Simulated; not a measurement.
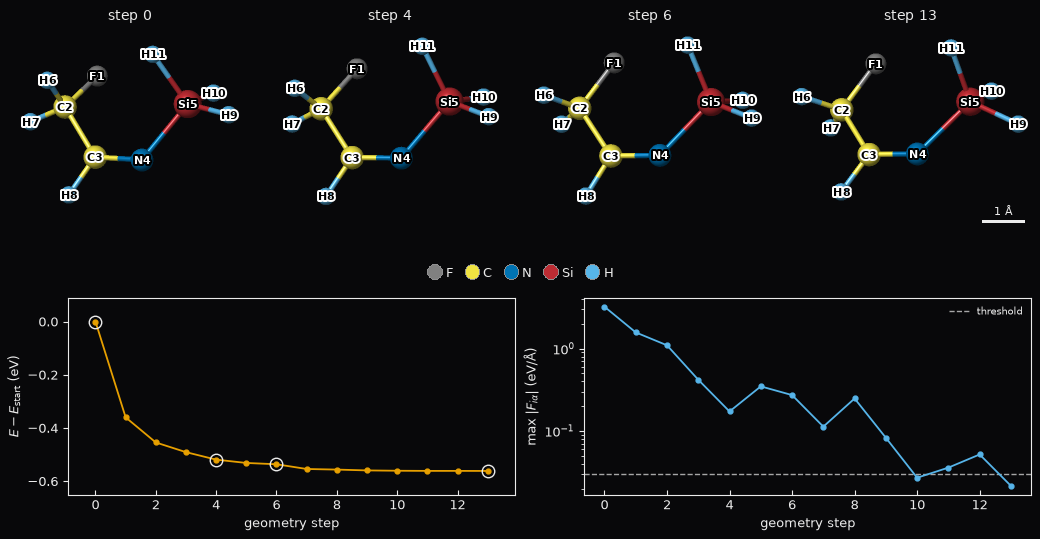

Frames of a relaxation of C2H6FNSi (coarse preliminary run), marked on the history of the run. A ball-and-stick model, seen at a tilt.

The start comes from a force field.

All numbers below come from RKS PBE-D4/def2-SVP.

The input:
```yaml
crystal:
  periodic: [false, false, false]
  atoms:
    - {symbol: F, position_ang: [-0.975900, 0.560300, 1.360100]}
    - {symbol: C, position_ang: [-0.074700, -0.361100, 1.458500]}
    - {symbol: C, position_ang: [0.078700, -1.171300, 0.186600]}
    - {symbol: N, position_ang: [0.250000, -0.784600, -1.044000]}
    - {symbol: Si, position_ang: [0.015000, 0.861000, -1.516600]}
    - {symbol: H, position_ang: [0.878400, 0.125900, 1.731500]}
    - {symbol: H, position_ang: [-0.347800, -1.028400, 2.270600]}
    - {symbol: H, position_ang: [0.301500, -2.236200, 0.368800]}
    - {symbol: H, position_ang: [0.541500, 1.048600, -2.832500]}
    - {symbol: H, position_ang: [-1.415500, 1.246700, -1.422700]}
    - {symbol: H, position_ang: [0.814100, 1.682000, -0.539700]}
basis:
  gaussian: {orbitals: def2-SVP}
hamiltonian: {xc: pbe, dispersion: d4}
relax: {f_tol: 0.03, max_steps: 200}
```

Command:
```bash
dft run in.yaml --threads 4 --pin off --events-out ev --progress --plain --max-ram 10444MiB
```

Describe the path.

Answer. After 13 geometry steps the energy has fallen by 0.561 eV. The largest force component goes from 3.2 to 0.022 eV/Å. The forces were under the threshold at step 10 (counted from 0), but the run went on from there. The largest move after the best rigid fit is that of H6, 0.82 Å. By element the largest moves are H 0.82 Å, F 0.58 Å, C 0.25 Å, N 0.20 Å, Si 0.09 Å. Some distances before and after: F1–C2 1.293 → 1.379 Å, Si5–H9 1.430 → 1.502 Å, N4–Si5 1.728 → 1.776 Å, C3–N4 1.301 → 1.269 Å. Bond angles that change, for instance: C3–N4–Si5 121.6° → 130.2°, N4–Si5–H11 105.6° → 112.0°, N4–C3–H8 114.6° → 119.6°. Among other motions, groups turn about C2–C3 by about 45°. Cost: 14 s on 4 threads of Arm Neoverse V2, on a shared host. From step 0 to 4: H6 moves most (0.36 Å), energy −0.519 eV. From step 4 to 6: H6 moves most (0.34 Å), energy −0.017 eV. From step 6 to 13: H atoms move most (0.35 Å), energy −0.025 eV.

| step | E − E(0), eV | largest force component, eV/Å |
| --- | --- | --- |
| 0 | 0.0000 | 3.2319 |
| 1 | -0.3598 | 1.5757 |
| 2 | -0.4542 | 1.0986 |
| 3 | -0.4906 | 0.4192 |
| 4 | -0.5188 | 0.1726 |
| 5 | -0.5312 | 0.3483 |
| 6 | -0.5361 | 0.2730 |
| 7 | -0.5539 | 0.1129 |
| 8 | -0.5562 | 0.2481 |
| 9 | -0.5593 | 0.0827 |
| 10 | -0.5605 | 0.0271 |
| 11 | -0.5611 | 0.0359 |
| 12 | -0.5611 | 0.0519 |
| 13 | -0.5613 | 0.0216 |
